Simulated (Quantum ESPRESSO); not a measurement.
# Bi on Zr(0001), fcc start, 2x2 cell: work function, bands and core levels, part 2 of 5

Aim: how the adsorbate changes the work function, the valence spectrum and the core levels in Bi on Zr(0001), fcc start, 2x2 cell. Spin–orbit coupling is left out of the bands throughout.

Quantum ESPRESSO 7.5; DFT, PBE, plane waves, ultrasoft GBRV pseudopotentials, scalar-relativistic.

So far. Step 2 (Projected DOS and spectra): At the Fermi level the DOS is 7.38 states/eV a cell, and on the broadened curves Zr 4d holds 78 % of the total there.

## (3) Relaxing the atoms

System of this step: Zr16Bi. The cell holds 17 atoms: 1 Bi and 16 Zr. Its edges and angles: a = 6.460 Å, b = 6.460 Å, c = 24.605 Å, α = 90.0°, β = 90.0°, γ = 60.0°. It derives from Zr. How the cell was made: adsorbate; added: Bi; site: fcc; coverage 0.25 monolayer; cell: 2x2; on one face. Regions: ad, 1 atom (1 Bi); L1, 4 atoms (4 Zr); L2, 4 atoms (4 Zr); L3, 4 atoms (4 Zr); rest, 4 atoms (4 Zr). Vacuum lies along c.

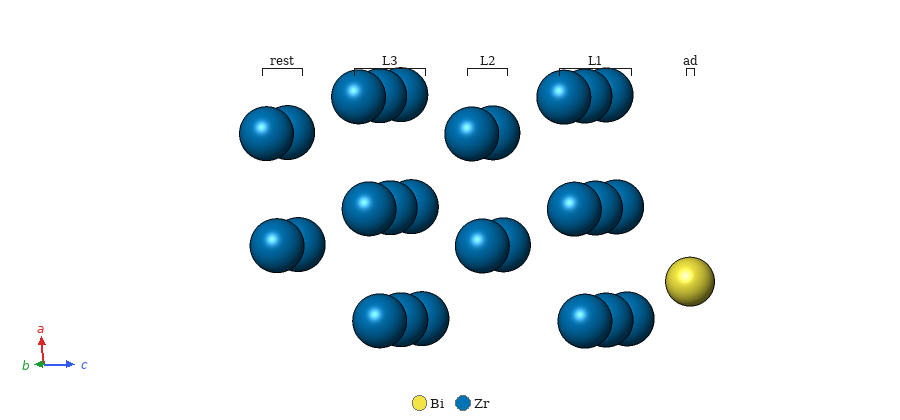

The cell of this step (bismuth yellow, zirconium blue). Some periodic images of atoms are drawn too.

The cut or typed positions aren't at rest, and spectra shift with geometry, so the relaxation comes first. 8 atoms are held to stand for the bulk. A dipole correction cancels the field between unlike faces.

relax.in

```
&control
  calculation = 'relax'
  prefix = 'pes'
  outdir = './tmp'
  pseudo_dir = './pp'
  tprnfor = .true.
  nstep = 45
  forc_conv_thr = 0.00117
  tefield = .true.
  dipfield = .true.
/
&system
  ibrav = 0
  nat = 17
  ntyp = 2
  ecutwfc = 40.0
  ecutrho = 200.0
  occupations = 'smearing'
  nbnd = 118
  smearing = 'fd'
  degauss = 0.00367
  edir = 3
  emaxpos = 0.98
  eopreg = 0.04
  eamp = 0.0
/
&electrons
  conv_thr = 1e-07
  mixing_beta = 0.3
  electron_maxstep = 120
  mixing_mode = 'local-TF'
/
&ions
/
ATOMIC_SPECIES
Bi 208.9804 bi_pbe_v1.uspp.F.UPF
Zr 91.2240 zr_pbe_v1.uspp.F.UPF
CELL_PARAMETERS angstrom
 6.460000000 0.000000000 0.000000000
 3.230000000 5.594524108 0.000000000
 0.000000000 0.000000000 24.605000000
ATOMIC_POSITIONS crystal
Bi 0.168706861 0.166666667 0.695183906
Zr 0.000000000 0.000000000 0.619995936
Zr 0.500000000 0.000000000 0.619995936
Zr 0.000000000 0.500000000 0.619995936
Zr 0.500000000 0.500000000 0.619995936
Zr 0.833333333 0.333333333 0.514935989
Zr 0.333333333 0.333333333 0.514935989
Zr 0.833333333 0.833333333 0.514935989
Zr 0.333333333 0.833333333 0.514935989
Zr 0.000000000 0.000000000 0.409876041 0 0 0
Zr 0.500000000 0.000000000 0.409876041 0 0 0
Zr 0.000000000 0.500000000 0.409876041 0 0 0
Zr 0.500000000 0.500000000 0.409876041 0 0 0
Zr 0.833333333 0.333333333 0.304816094 0 0 0
Zr 0.333333333 0.333333333 0.304816094 0 0 0
Zr 0.833333333 0.833333333 0.304816094 0 0 0
Zr 0.333333333 0.833333333 0.304816094 0 0 0
K_POINTS automatic
6 6 1 0 0 0
```

Started as:

```sh
$ OMP_NUM_THREADS=1 mpirun -n 4 pw.x -nk 4 -in relax.in > relax.out
```

Output:

```text
[banner, memory and clock lines left out]
Program PWSCF v.7.5 starts

          URL

     Presently no symmetry can be used with electric field

     G-vector sticks info

     bravais-lattice index     =            0
     lattice parameter (alat)  =      12.2076  a.u.
     unit-cell volume          =    6000.8896 (a.u.)^3
     number of atoms/cell      =           17
     number of atomic types    =            2
     number of electrons       =       207.00
     number of Kohn-Sham states=          118
     kinetic-energy cutoff     =      40.0000  Ry
     charge density cutoff     =     200.0000  Ry
     scf convergence threshold =      1.0E-07
     mixing beta               =       0.3000
     number of iterations used =            8  local-TF  mixing
     energy convergence thresh.=      1.0E-04
     force convergence thresh. =      1.2E-03
     Exchange-correlation= SLA  PW   PBE  PBE
                           (   1   4   3   4   0   0   0)
     nstep                     =           45

     celldm(1)=  12.207631  celldm(2)=   0.000000  celldm(3)=   0.000000
     celldm(4)=   0.000000  celldm(5)=   0.000000  celldm(6)=   0.000000

     crystal axes: (cart. coord. in units of alat)
               a(1) = (   1.000000   0.000000   0.000000 )
               a(2) = (   0.500000   0.866025   0.000000 )
               a(3) = (   0.000000   0.000000   3.808824 )

     reciprocal axes: (cart. coord. in units 2 pi/alat)
               b(1) = (  1.000000 -0.577350  0.000000 )
               b(2) = (  0.000000  1.154701  0.000000 )
               b(3) = (  0.000000  0.000000  0.262548 )

     PseudoPot. # 1 for Bi read from file:
     ./pp/bi_pbe_v1.uspp.F.UPF
     Pseudo is Ultrasoft + core correction, Zval = 15.0
     Generated by new atomic code, or converted to UPF format
     Using radial grid of  899 points,  6 beta functions with:
                l(1) =   0
                l(2) =   0
                l(3) =   1
[...]
Q(r) pseudized with  6 coefficients,  rinner =    1.000   1.000   1.000
                                                       1.000   1.000

     PseudoPot. # 2 for Zr read from file:
     ./pp/zr_pbe_v1.uspp.F.UPF
     Pseudo is Ultrasoft + core correction, Zval = 12.0
     Generated by new atomic code, or converted to UPF format
     Using radial grid of  887 points,  6 beta functions with:
[...]
l(5) =   2
                l(6) =   2
     Q(r) pseudized with  6 coefficients,  rinner =    1.200   1.200   1.200
                                                       1.200   1.200

     atomic species   valence    mass     pseudopotential
     Bi               15.00   208.98040     Bi( 1.00)
[...]
3.9054   4.0085   4.1112   4.1211   4.1869   4.2218   4.2369   4.3521
     4.3819   4.4351   4.7069   4.7625   4.7632   4.8162

     the Fermi energy is     4.0146 ev

!    total energy              =   -1771.23951921 Ry
[...]
smearing contrib. (-TS)   =      -0.01511381 Ry
     internal energy E=F+TS    =   -1771.22440540 Ry

     The total energy is F=E-TS. E is the sum of the following terms:
     one-electron contribution =  -10203.70016778 Ry
     hartree contribution      =    5110.70045144 Ry
     xc contribution           =    -348.42782275 Ry
     ewald contribution        =    3670.20309379 Ry
     electric field correction =       0.00003990 Ry

     convergence has been achieved in  19 iterations

[...]
Forces acting on atoms (cartesian axes, Ry/au):

[...]
atom   16 type  2   force =     0.00001523    0.00000015    0.01936386
     atom   17 type  2   force =    -0.00002124    0.00097597    0.01823071

     Total force =     0.146156     Total SCF correction =     0.000720
     Energy error            =      7.7E-02 Ry
     Gradient error          =      1.1E-01 Ry/Bohr

     number of scf cycles    =   2
     number of bfgs steps    =   1

     energy             old  =   -1771.1628930593 Ry
     energy             new  =   -1771.2395192083 Ry

     CASE: energy            _new < energy            _old

     new trust radius        =       0.2040762006 bohr
     new conv_thr            =       0.0000000963 Ry

ATOMIC_POSITIONS (crystal)
[...]
Zr               0.8333520399        0.8333330286        0.5151182459
Zr               0.3340311276        0.8318646902        0.5157489369
[...]
Zr               0.8333333330        0.8333333330        0.3048160940    0   0   0
Zr               0.3333333330        0.8333333330        0.3048160940    0   0   0

     XML data file
     NEW-OLD atomic charge density approx. for the potential

     Check: negative core charge=   -0.000003

[...]
per-process dynamical memory:   558.1 Mb

     Self-consistent Calculation

[...]
Adding external electric field

     Computed dipole along edir(3) :
        Dipole               -0.1181 Ry au,         -0.3002 Debye
        Dipole field         -0.0002 Ry au,

        Potential amp.        0.0221 Ry
        Total length         44.6368 bohr

     total energy              =   -1771.26514808 Ry
     estimated scf accuracy    <       0.00548353 Ry

     iteration #  6     ecut=    40.00 Ry     beta= 0.30
     Davidson diagonalization with overlap
     ethr =  2.65E-06,  avg # of iterations =  1.0

     negative rho (up, down):  1.025E+00 0.000E+00

     Adding external electric field

     Computed dipole along edir(3) :
        Dipole               -0.1384 Ry au,         -0.3517 Debye
        Dipole field         -0.0003 Ry au,

        Potential amp.        0.0259 Ry
        Total length         44.6368 bohr

     total energy              =   -1771.26501382 Ry
     estimated scf accuracy    <       0.00241569 Ry

     iteration #  7     ecut=    40.00 Ry     beta= 0.30
     Davidson diagonalization with overlap
     ethr =  1.17E-06,  avg # of iterations =  1.5

     negative rho (up, down):  1.025E+00 0.000E+00
```

The job ended after 52 min (4 MPI ranks of Arm Neoverse V1, shared host).

The run was cut off at its time limit.

[end of part 2 of 5]

[Logs are printed without paths, hosts, clocks, repeated set-up lines and the standing remarks that a program may print on its own settings, such as how far it seeks lower states.]

[Hosts, paths, dates, database ids (printed as entryN), source tags and the programs' standing remarks are cut or masked in the printed files.]

[Maps of the electrostatic potential energy from the unnamed code leave out the sawtooth potential of an applied field or a dipole correction, so their vacuum need not be flat; work functions include it.]
